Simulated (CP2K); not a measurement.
# Tropylium: bond lengths and angles

Tropylium (C₇H₇, charge +1), its geometry optimised with PBE in CP2K. Hydrogen atoms carry no label.

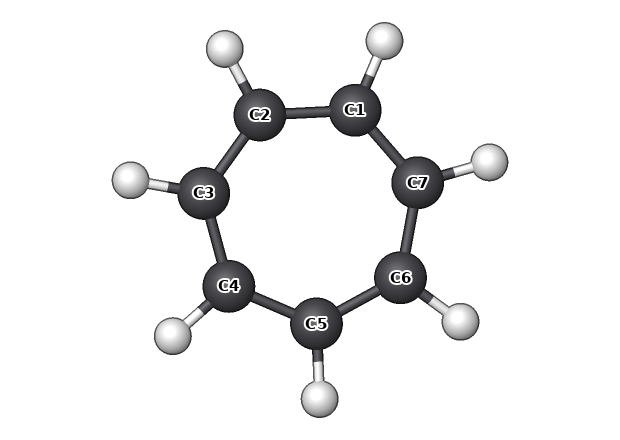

All atoms other than hydrogen lie in one plane, to within 0.01 Å. All seven bonds without hydrogen measure 1.400 Å.

| bond | length (Å) |
| --- | --- |
| C1–C2 | 1.400 |
| C1–C7 | 1.400 |
| C2–C3 | 1.400 |
| C3–C4 | 1.400 |
| C4–C5 | 1.400 |
| C5–C6 | 1.400 |
| C6–C7 | 1.400 |

| angle | degrees |
| --- | --- |
| C2–C1–C7 | 128.6 |
| C1–C2–C3 | 128.6 |
| C2–C3–C4 | 128.5 |
| C3–C4–C5 | 128.6 |
| C4–C5–C6 | 128.6 |
| C5–C6–C7 | 128.6 |
| C1–C7–C6 | 128.6 |

The run (CP2K, relaxation, PBE, C7H7, 14 atoms, charge +1, basis TZV2P-MOLOPT) took 2.3 min on 2 threads of Arm Neoverse V2, shared host.
